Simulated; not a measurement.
# Band structures of MoSO, MoSeS and MoTeS

MoSO, MoSeS and MoTeS in single layers of one structure, each computed with PBE. They differ in one element alone, O, Se and Te, which stand in one column of the periodic table. Each panel has its zero at its own valence-band top.

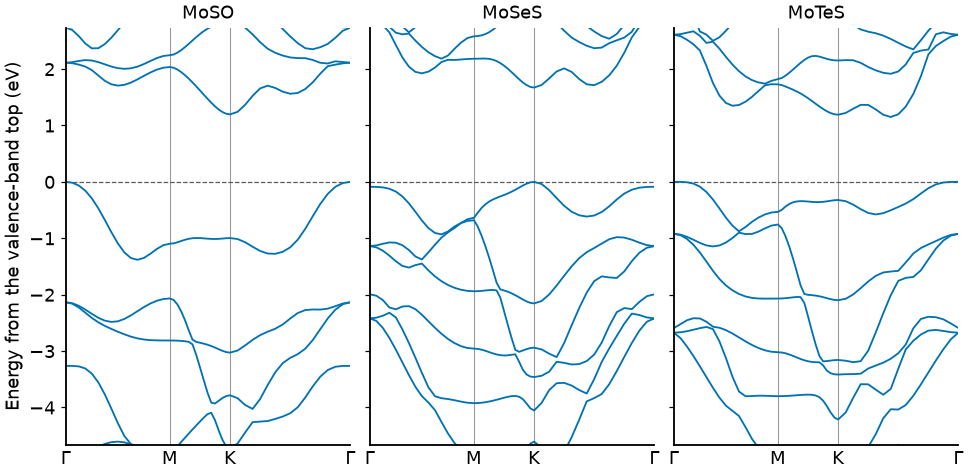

| compound | a (Å) | gap on the path (eV) | kind | valence top | conduction bottom |
| --- | --- | --- | --- | --- | --- |
| MoSO | 2.98 | 1.20 | indirect | Γ | K |
| MoSeS | 3.22 | 1.67 | direct | K | K |
| MoTeS | 3.33 | 1.15 | indirect | Γ | between K and Γ (about 44 % of the way from K) |

The gap doesn't follow the column: MoSO has 1.20 eV, MoSeS has 1.67 eV and MoTeS has 1.15 eV. MoSO is indirect, MoSeS is direct and MoTeS is indirect. Spin–orbit coupling is left out, which matters most for the heaviest of them.

Wall times of the underlying runs (SCF, bands and DOS, PBE-D3(BJ), 3 atoms, k-mesh 18×18×1, cutoff 420 eV), on shared hosts:

| formula | hardware | wall time |
| --- | --- | --- |
| MoSO | 2 threads of AMD EPYC 7B13 (Zen 3) | 20 s |
| MoSeS | 2 threads of Intel Xeon 6975P-C (Granite Rapids) | 17 s |
| TeMoS | 2 threads of Arm Neoverse V2 | 14 s |
